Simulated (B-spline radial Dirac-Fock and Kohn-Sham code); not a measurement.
Fermium (Z = 100). Method: a Dirac–Hartree–Slater potential of the neutral atom, no hole, surface-current nucleus (computed with a radial B-spline solver).

What should this plot look like? Internal conversion coefficients by shell for magnetic multipoles at a transition energy of 31.9 keV (K and L shells).

The shells shown sum to 230 (M1), 19700 (M2), 2.17 × 10⁶ (M3), 9.79 × 10⁷ (M4), 1.94 × 10⁹ (M5). The largest bar is L1 for M1, L1 for M2, L3 for M3, L3 for M4, L3 for M5. The K shell is closed at this energy.

The result:

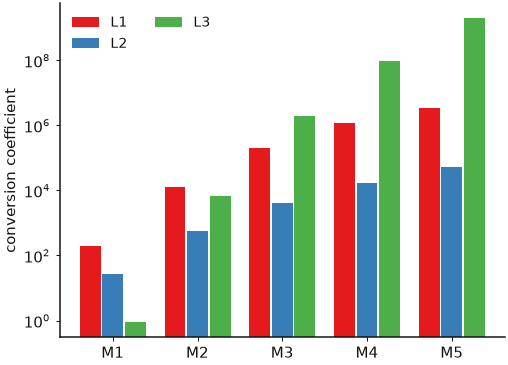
